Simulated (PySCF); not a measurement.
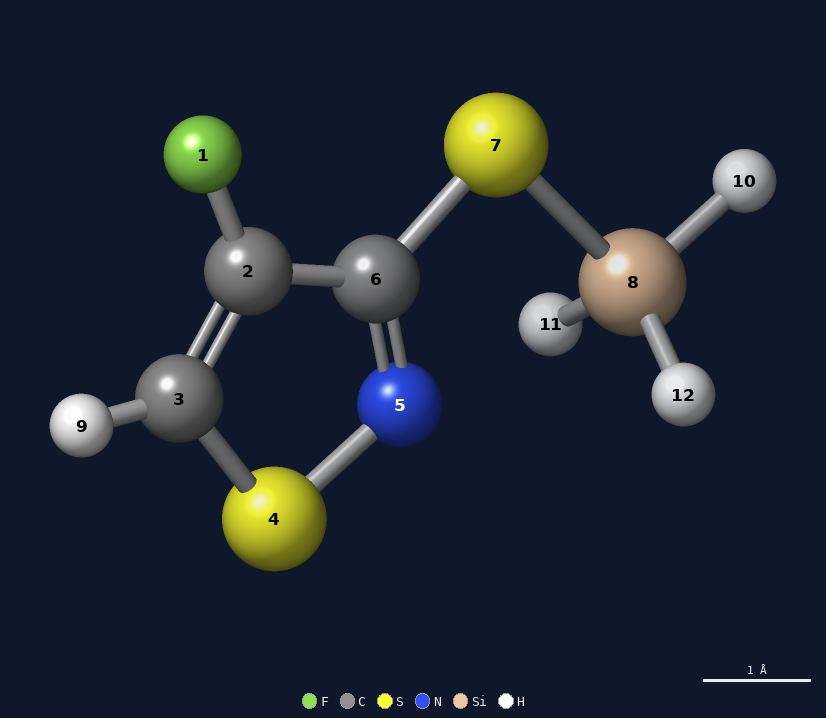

The atoms are numbered. Geometry: an end point of a reaction path computed with GFN2-xTB.

Estimate the angles F1–C2–C3, F1–C2–C6, C3–C2–C6, C2–C3–S4, C2–C3–H9, S4–C3–H9, C3–S4–N5, S4–N5–C6, C2–C6–N5, C2–C6–S7, N5–C6–S7, C6–S7–Si8, S7–Si8–H10, S7–Si8–H11.

```
     angle  degrees
  F1–C2–C3    124.4
  F1–C2–C6    124.3
  C3–C2–C6    111.3
  C2–C3–S4    109.1
  C2–C3–H9    128.6
  S4–C3–H9    122.3
  C3–S4–N5     93.8
  S4–N5–C6    111.8
  C2–C6–N5    114.0
  C2–C6–S7    127.4
  N5–C6–S7    118.6
 C6–S7–Si8     92.7
S7–Si8–H10     99.5
S7–Si8–H11    107.0
```

Time and hardware: the PBE0/pcSseg-1 NMR shielding run behind this (12 atoms in its input) took 22 s of wall time on one thread of Arm Neoverse V2, with a peak memory of 0.85 GiB. The host was shared with other jobs, which can slow a run.
